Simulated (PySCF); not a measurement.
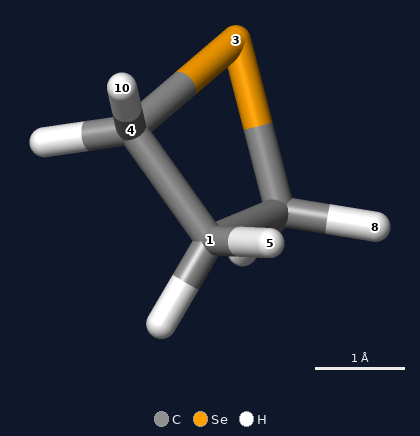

*The structure (stick view, seen at a tilt; atoms are numbered from 1 in the order of the input).*

Bond lengths as drawn: C–C 1.53 Å, C–H 1.09 Å and C–Se 1.99 Å.

Run report: C$_{3}$H$_{6}$Se, NMR shielding calculation

System: C$_{3}$H$_{6}$Se.
Method: GIAO HF/pcSseg-1 NMR shielding, non-relativistic, IEF-PCM chloroform (PySCF 2.14.0).

The geometry comes from this level: GFN2-xTB. It belongs to a series of runs on one base structure; here: solvent chloroform; HF/pcSseg-1; guess sap. Figures and captions count atoms from 1; the log counts them from 0 in places.

### Input
```
{"job": {"kind": "nmr", "xc": "HF", "basis": "pcSseg-1", "solvent": "chloroform", "pop": true, "scf": {"guess": "sap"}}, "charge": 0, "multiplicity": 1}
C     -0.000838     0.708456    -0.129605
C     -1.146040    -0.245488     0.208546
Se     0.092343    -1.644114     0.884979
C      1.147521    -0.299776    -0.128234
H      0.133271     1.443818     0.663427
H     -0.127419     1.239960    -1.073719
H     -1.673760    -0.619854    -0.667449
H     -1.855601     0.103515     0.955238
H      1.382530    -0.694192    -1.115587
H      2.056876     0.012329     0.379876
```

The first line tells a small driver script what to run in PySCF; the rest is the geometry in Å.

Command:
```bash
OMP_NUM_THREADS=1 python <driver script> task.json out
```

### What the program printed
```
final grid: 78936 points
cycle   1  E = -2505.3996717667  dE =  4.752e+00  |g| = 5.121e+00  |ddm| = 1.480e+01
cycle   2  E = -2499.8280932649  dE =  5.572e+00  |g| = 7.703e+00  |ddm| = 1.560e+01
cycle   3  E = -2516.1869069561  dE = -1.636e+01  |g| = 1.178e+00  |ddm| = 5.841e+00
cycle   4  E = -2516.5632253615  dE = -3.763e-01  |g| = 3.515e-01  |ddm| = 1.112e+00
cycle   5  E = -2516.6031700177  dE = -3.994e-02  |g| = 9.399e-02  |ddm| = 4.752e-01
cycle   6  E = -2516.6076696276  dE = -4.500e-03  |g| = 3.655e-02  |ddm| = 1.929e-01
cycle   7  E = -2516.6084173073  dE = -7.477e-04  |g| = 1.367e-02  |ddm| = 8.157e-02
cycle   8  E = -2516.6085630371  dE = -1.457e-04  |g| = 3.143e-03  |ddm| = 4.716e-02
cycle   9  E = -2516.6085691027  dE = -6.066e-06  |g| = 6.064e-04  |ddm| = 8.458e-03
cycle  10  E = -2516.6085692621  dE = -1.593e-07  |g| = 1.980e-04  |ddm| = 1.110e-03
cycle  11  E = -2516.6085692825  dE = -2.041e-08  |g| = 4.472e-05  |ddm| = 4.471e-04
cycle  12  E = -2516.6085692837  dE = -1.229e-09  |g| = 8.182e-06  |ddm| = 1.247e-04
cycle  13  E = -2516.6085692837  dE = -5.912e-11  |g| = 2.125e-06  |ddm| = 2.346e-05
converged SCF energy = -2516.6085692837

GIAO shielding tensors (ppm)
atom      isotropic    diamagn.    paramagn.     s11        s22        s33       span
  0 C      164.588     244.068     -79.480    133.451    179.400    180.911     47.459
  1 C      167.845     244.142     -76.297    144.613    164.115    194.805     50.192
  2 Se    1750.485    2999.677   -1249.193   1089.490   1526.744   2635.221   1545.731
  3 C      167.869     244.149     -76.280    144.562    164.203    194.843     50.281
  4 H       28.819      29.419      -0.600     25.396     26.799     34.263      8.867
  5 H       29.817      29.163       0.654     25.309     25.969     38.173     12.863
  6 H       28.305      28.944      -0.639     23.797     26.288     34.830     11.034
  7 H       29.196      28.902       0.295     24.628     25.918     37.043     12.415
  8 H       28.300      28.946      -0.646     23.775     26.294     34.830     11.055
  9 H       29.203      28.903       0.300     24.646     25.915     37.048     12.403
```

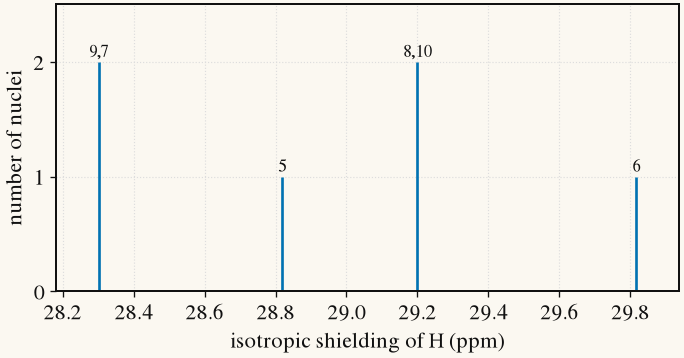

*Isotropic shieldings of the hydrogen nuclei in this fixed geometry, labelled by atom number; shielding grows to the right, so chemical shift grows to the left.*

The least shielded is H9 (28.3 ppm), the most shielded H6 (29.8 ppm).

### Summary

```json
{"quantity": "outcome", "value": "converged"}
{"quantity": "total energy", "value": "−2516.608569 hartree"}
{"quantity": "HOMO", "value": "−8.73 eV"}
{"quantity": "LUMO", "value": "3.27 eV"}
{"quantity": "dipole moment", "value": "2.74 D"}
{"quantity": "isotropic shielding, C", "value": "164.6 to 167.9 ppm"}
{"quantity": "isotropic shielding, Se", "value": "1750.5 ppm"}
{"quantity": "isotropic shielding, H", "value": "28.3 to 29.8 ppm"}
{"quantity": "hardware", "value": "1 CPU thread, shared host"}
{"quantity": "wall time", "value": "4.8 s"}
{"quantity": "peak memory", "value": "0.71 GiB"}
```

Settings chosen away from the usual ones: solvent chloroform; HF/pcSseg-1; guess sap. Spin–orbit coupling is left out, which matters for the heavy atoms.

Hardware used: one thread of Intel Xeon Platinum 8488C. The machine was shared with other jobs.
